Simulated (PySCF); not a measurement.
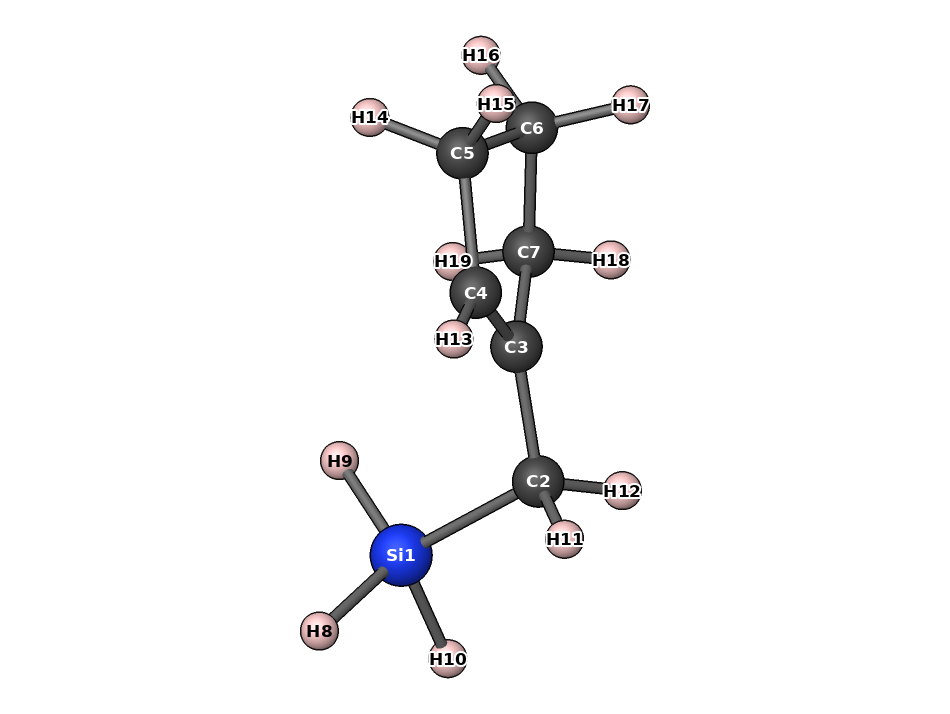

The questions are on isotropic NMR shieldings of the C atoms. Geometry: a frame of a GFN2-xTB molecular-dynamics simulation, not a minimum. Properties computed with GIAO PBE0/pcSseg-1 NMR shielding, non-relativistic, gas phase (PySCF 2.14.0).

Give the isotropic NMR shieldings of the C atoms atom by atom.

```json
{"atom": "C2", "σ (ppm)": "166.4"}
{"atom": "C3", "σ (ppm)": "36.7"}
{"atom": "C4", "σ (ppm)": "55.5"}
{"atom": "C5", "σ (ppm)": "151.6"}
{"atom": "C6", "σ (ppm)": "155.0"}
{"atom": "C7", "σ (ppm)": "148.7"}
```

Run time: the PBE0/pcSseg-1 NMR shielding run behind this (19 atoms in its input) needed 74 s on one thread (processor not recorded).
